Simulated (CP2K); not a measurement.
**MgH (SMILES [MgH]) at PM3**

What is the vertical ionisation energy of MgH at PM3? 

The results are computed with CP2K 2026.2.

2 further runs of the same task are left out: 2 set aside as unsound or not needed.

## 1. Starting point

The species is MgH (2 atoms), meant as a doublet with charge 0. As SMILES, `[MgH]`. The shape is that of a PBE0-D4/def2-TZVP optimisation.

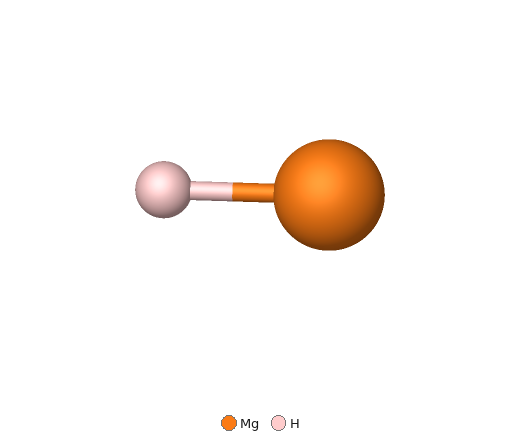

The structure, seen from a chosen angle (magnesium orange, hydrogen pink).

## 2. The energy at PM3

Input file run.inp:

```
&GLOBAL
    PROJECT_NAME run
    RUN_TYPE ENERGY
    PRINT_LEVEL MEDIUM
&END GLOBAL
&FORCE_EVAL
    METHOD QUICKSTEP
    &DFT
        MULTIPLICITY 2
        UNRESTRICTED_KOHN_SHAM T
        &QS
            METHOD PM3
            EPS_DEFAULT 1.0E-10
            &SE
                &COULOMB
                    CUTOFF [angstrom] 50
                    RC_RANGE [angstrom] 0
                &END COULOMB
                &EXCHANGE
                    CUTOFF [angstrom] 50
                    RC_RANGE [angstrom] 0
                &END EXCHANGE
            &END SE
        &END QS
        &POISSON
            PERIODIC NONE
            POISSON_SOLVER ANALYTIC
        &END POISSON
        &SCF
            SCF_GUESS ATOMIC
            EPS_SCF 1.0E-06
            MAX_SCF 100
            ADDED_MOS 4
            &DIAGONALIZATION
                ALGORITHM STANDARD
            &END DIAGONALIZATION
            &MIXING
                METHOD DIRECT_P_MIXING
                ALPHA 0.4
            &END MIXING
        &END SCF
        &PRINT
            &MOMENTS
                PERIODIC F
                REFERENCE COM
                MAX_MOMENT 1
            &END MOMENTS
            &MO ON
                ENERGIES T
                OCCUPATION_NUMBERS T
                NDIGITS 6
                &EACH
                    QS_SCF 0
                &END EACH
                ADD_LAST NUMERIC
            &END MO
            &HIRSHFELD OFF
            &END HIRSHFELD
        &END PRINT
    &END DFT
    &SUBSYS
        &CELL
            ABC 13.5 12.5 12.8
            PERIODIC NONE
        &END CELL
        &COORD
            Mg    -0.742670     0.243830    -0.385720
            H      0.742670    -0.243830     0.385720
        &END COORD
        &TOPOLOGY
            &CENTER_COORDINATES
            &END CENTER_COORDINATES
        &END TOPOLOGY
    &END SUBSYS
&END FORCE_EVAL
```

Run with:

```sh
$ OMP_NUM_THREADS=1 cp2k.psmp -i run.inp -o run.out
```

The log of the run:

```text
CP2K| version string:                                       CP2K version 2026.2
 CP2K| Input file name                                                   run.inp

 GLOBAL| Basis set file name                                           BASIS_SET
 GLOBAL| Potential file name                                           POTENTIAL
 GLOBAL| Coordinate file name                                      __STD_INPUT__
 GLOBAL| Method name                                                        CP2K
 GLOBAL| Project name                                                        run
 GLOBAL| Run type                                                         ENERGY
 GLOBAL| FFT library                                                       FFTW3
 GLOBAL| Diagonalization library                                       ScaLAPACK
 GLOBAL| Global print level                                               MEDIUM
 GLOBAL| Total number of message passing processes                             1
 GLOBAL| Number of threads for this process                                    1
 GLOBAL| CPU model name                                                  UNKNOWN

 CELL| Volume [angstrom^3]:                                          2160.000000
 CELL| Vector a [angstrom]:      13.500     0.000     0.000   |a| =    13.500000
 CELL| Vector b [angstrom]:       0.000    12.500     0.000   |b| =    12.500000
 CELL| Vector c [angstrom]:       0.000     0.000    12.800   |c| =    12.800000
 CELL| Angle (b,c), alpha [degree]:                                    90.000000
 CELL| Angle (a,c), beta  [degree]:                                    90.000000
 CELL| Angle (a,b), gamma [degree]:                                    90.000000
 CELL| Numerically orthorhombic:                                             YES
 CELL| Periodicity                                                          NONE

 GENERATE|  Preliminary Number of Bonds generated:                             0
 GENERATE|  Achieved consistency in connectivity generation.

                                   2008 - 2015

 SEMIEMPIRICAL|                             Coulomb Integral cutoff/taper values
 SEMIEMPIRICAL| Cutoff [a.u.]                                             94.486
 SEMIEMPIRICAL| Taper  [a.u.]                                             94.486
 SEMIEMPIRICAL| Range  [a.u.]                                              0.000

 SEMIEMPIRICAL|                            Exchange Integral cutoff/taper values
 SEMIEMPIRICAL| Cutoff [a.u.]                                             94.486
 SEMIEMPIRICAL| Taper  [a.u.]                                             94.486
 SEMIEMPIRICAL| Range  [a.u.]                                              0.000

 *** WARNING in qs_environment.F:2210 :: More added MOs requested than     ***
 *** available. The full set of unoccupied MOs will be used. Use           ***
 *** 'ADDED_MOS -1' to always use all available MOs and to get rid of this ***
 *** warning.                                                              ***

 ATOMIC KIND INFORMATION

  1. Atomic kind: Mg                                    Number of atoms:       1

     Orbital Basis Set                                          Magnesium_STO-6G

       Number of orbital shell sets:                                           2
       Number of orbital shells:                                               2
       Number of primitive Cartesian functions:                               12
       Number of Cartesian basis functions:                                    4
       Number of spherical basis functions:                                    4
       Norm type:                                                              2

     AE Potential information for                                      Magnesium
       Gaussian exponent of the core charge distribution:               1.081315
       Electronic configuration (s p d ...):                       2   0   0   0

  2. Atomic kind: H                                     Number of atoms:       1

     Orbital Basis Set                                           Hydrogen_STO-6G

       Number of orbital shell sets:                                           1
       Number of orbital shells:                                               1
       Number of primitive Cartesian functions:                                6
       Number of Cartesian basis functions:                                    1
       Number of spherical basis functions:                                    1
       Norm type:                                                              2

     AE Potential information for                                       Hydrogen
       Gaussian exponent of the core charge distribution:              12.500000
       Electronic configuration (s p d ...):                       1   0   0   0

 MOLECULE KIND INFORMATION

 All atoms are their own molecule, skipping detailed information

 TOTAL NUMBERS AND MAXIMUM NUMBERS

  Total number of            - Atomic kinds:                                   2
                             - Atoms:                                          2
                             - Shell sets:                                     3
                             - Shells:                                         3
                             - Primitive Cartesian functions:                 18
                             - Cartesian basis functions:                      5
                             - Spherical basis functions:                      5

  Maximum angular momentum of the orbital basis functions:                     1

 MODULE QUICKSTEP: ATOMIC COORDINATES IN ANGSTROM

   Atom Kind Element         X             Y             Z       Z(eff)     Mass
      1    1 Mg   12      6.007330      6.493830      6.014280   2.0000  24.3050
      2    2 H     1      7.492670      6.006170      6.785720   1.0000   1.0079

 SCF PARAMETERS         Density guess:                                    ATOMIC
                        --------------------------------------------------------
                        max_scf:                                             100
                        max_scf_history:                                       0
                        max_diis:                                              4
                        --------------------------------------------------------
                        eps_scf:                                        1.00E-06
                        eps_scf_history:                                0.00E+00
                        eps_diis:                                       1.00E-01
                        eps_eigval:                                     1.00E-05
                        --------------------------------------------------------
                        level_shift [a.u.]:                             0.000000
                        added MOs                                         3    4
                        --------------------------------------------------------
                        Mixing method:                           DIRECT_P_MIXING
                        --------------------------------------------------------
                        No outer SCF

 PW_GRID| Information for grid number                                          1
 PW_GRID| Cutoff [a.u.]                                                      1.0
 PW_GRID| spherical cutoff:                                                   NO
 PW_GRID|   Bounds   1             -6       5                Points:          12
 PW_GRID|   Bounds   2             -6       5                Points:          12
 PW_GRID|   Bounds   3             -6       5                Points:          12
 PW_GRID| Volume element (a.u.^3)   8.435         Volume (a.u.^3)     14576.4027
 PW_GRID| Grid span                                                    FULLSPACE

 POISSON| Solver                                                        ANALYTIC
 POISSON| Periodicity                                                       NONE

 Extrapolation method: initial_guess

 Spin 1

 Number of electrons:                                                          2
 Number of occupied orbitals:                                                  2
 Number of molecular orbitals:                                                 5

 Spin 2

 Number of electrons:                                                          1
 Number of occupied orbitals:                                                  1
 Number of molecular orbitals:                                                 5

 Number of orbital functions:                                                  5
 Number of independent orbital functions:                                      5

 SCF WAVEFUNCTION OPTIMIZATION

  Step     Update method      Time    Convergence         Total energy    Change
  ------------------------------------------------------------------------------
     1 P_Mix/Diag. 0.40E+00    0.0     0.62901795        -0.9322697856 -9.32E-01
     2 P_Mix/Diag. 0.40E+00    0.0     0.32789405        -1.0498000151 -1.18E-01
     3 P_Mix/Diag. 0.40E+00    0.0     0.17830579        -1.1530376608 -1.03E-01
     4 P_Mix/Diag. 0.40E+00    0.0     0.09992160        -1.2304319797 -7.74E-02
     5 DIIS/Diag.  0.79E-02    0.0     0.16222060        -1.2839634465 -5.35E-02
     6 P_Mix/Diag. 0.40E+00    0.0     0.01356634        -1.3804849768 -9.65E-02
     7 DIIS/Diag.  0.72E-03    0.0     0.01052913        -1.3805521092 -6.71E-05
     8 DIIS/Diag.  0.13E-02    0.0     0.00380091        -1.3806967630 -1.45E-04
     9 DIIS/Diag.  0.20E-02    0.0     0.00302839        -1.3806729099  2.39E-05
    10 DIIS/Diag.  0.16E-02    0.0     0.00231182        -1.3806898253 -1.69E-05
    11 DIIS/Diag.  0.19E-02    0.0     0.01505664        -1.3806807844  9.04E-06
    12 DIIS/Diag.  0.60E-04    0.0     0.00043567        -1.3807131904 -3.24E-05
    13 DIIS/Diag.  0.22E-04    0.0     0.00009271        -1.3807132418 -5.14E-08
    14 DIIS/Diag.  0.19E-04    0.0     0.00079677        -1.3807132512 -9.36E-09
    15 DIIS/Diag.  0.42E-05    0.0     0.00004459        -1.3807132924 -4.12E-08
    16 DIIS/Diag.  0.22E-05    0.0     0.00001962        -1.3807132928 -3.47E-10
    17 DIIS/Diag.  0.33E-06    0.0     0.00000093        -1.3807132929 -9.82E-11

  *** SCF run converged in    17 steps ***

  Core-core repulsion energy [eV]:                             12.92357749928031
  Core Hamiltonian energy [eV]:                               -45.94961139015329
  Two-electron integral energy [eV]:                           -9.09017103361137
  Electronic energy [eV]:                                     -50.49469690695899

  Total energy [eV]:                                          -37.57111940767868

  Atomic reference energy [eV]:                                39.40349690820075
  Heat of formation [kcal/mol]:                                42.25563234479069

 MO| ALPHA EIGENVALUES AND OCCUPATION NUMBERS
 MO|
 MO|  Index      Eigenvalue [a.u.]        Eigenvalue [eV]             Occupation
 MO|      1              -0.395855             -10.771760               1.000000
 MO|      2              -0.304437              -8.284149               1.000000
 MO|      3              -0.029308              -0.797510               0.000000
 MO|      4              -0.029308              -0.797510               0.000000
 MO|      5               0.041125               1.119059               0.000000
 MO| Sum:                                                               2.000000
 MO| E(Fermi):           -0.304437 a.u.         -8.284149 eV
 MO| Band gap:            0.275129 a.u.          7.486639 eV

 MO| BETA EIGENVALUES AND OCCUPATION NUMBERS
 MO|
 MO|  Index      Eigenvalue [a.u.]        Eigenvalue [eV]             Occupation
 MO|      1              -0.388343             -10.567342               1.000000
 MO|      2              -0.035928              -0.977657               0.000000
 MO|      3              -0.021469              -0.584203               0.000000
 MO|      4              -0.021469              -0.584203               0.000000
 MO|      5               0.046854               1.274962               0.000000
 MO| Sum:                                                               1.000000
 MO| E(Fermi):           -0.388343 a.u.        -10.567342 eV
 MO| Band gap:            0.352414 a.u.          9.589685 eV

 POPULATION ANALYSIS

 # Atom  Element  Kind  Atomic population (alpha,beta)   Net charge  Spin moment
      1     Mg       1           1.417130     0.460084     0.122786     0.957047
      2     H        2           0.582870     0.539916    -0.122786     0.042953
 # Total charge and spin         2.000000     1.000000     0.000000

 SE_DIPOLE| Dipole type                                             non-periodic
 SE_DIPOLE| Moment [a.u.]           0.22235539      -0.07300270       0.11548457
 SE_DIPOLE| Moment [Debye]          0.56517098      -0.18555434       0.29353246
 SE_DIPOLE| Derivative [a.u.]       0.00000000       0.00000000       0.00000000

 ENERGY| Total FORCE_EVAL ( QS ) energy [hartree]             -1.380713292853216

 MEMORY| Estimated peak process memory [MiB]                                 138

 -------------------------------------------------------------------------------
 ----                             MULTIGRID INFO                            ----
 -------------------------------------------------------------------------------
 total grid count     :           342              cutoff [a.u.]            1.00

 -------------------------------------------------------------------------------
 -                                                                             -
 -                                T I M I N G                                  -
 -                                                                             -
 -------------------------------------------------------------------------------
 SUBROUTINE                       CALLS  ASD         SELF TIME        TOTAL TIME
                                MAXIMUM       AVERAGE  MAXIMUM  AVERAGE  MAXIMUM
 CP2K                                 1  1.0    0.002    0.002    0.031    0.031
 qs_energies                          1  2.0    0.000    0.000    0.026    0.026
 scf_env_do_scf                       1  3.0    0.000    0.000    0.025    0.025
 scf_env_do_scf_inner_loop           17  4.0    0.001    0.001    0.025    0.025
 qs_scf_new_mos                      17  5.0    0.000    0.000    0.019    0.019
 calculate_dm_sparse                 34  6.0    0.000    0.000    0.013    0.013
 cp_dbcsr_plus_fm_fm_t               34  7.0    0.000    0.000    0.013    0.013
 dbcsr_multiply_generic              34  8.0    0.001    0.001    0.010    0.010
 make_m2s                            68  9.0    0.000    0.000    0.005    0.005
 qs_ks_update_qs_env                 17  5.0    0.000    0.000    0.005    0.005
 rebuild_ks_matrix                   17  6.0    0.000    0.000    0.005    0.005
 build_se_fock_matrix                17  7.0    0.000    0.000    0.005    0.005
 build_fock_matrix_coulomb           17  8.0    0.000    0.000    0.004    0.004
 dbcsr_finalize                     597 10.2    0.001    0.001    0.003    0.003
 copy_fm_to_dbcsr                    68  8.0    0.000    0.000    0.003    0.003
 -------------------------------------------------------------------------------

 -------------------------------------------------------------------------------
```

It took 0.22 s on 1 thread of Arm Neoverse V2, shared host.

(Part 1 of 2 ends here.)
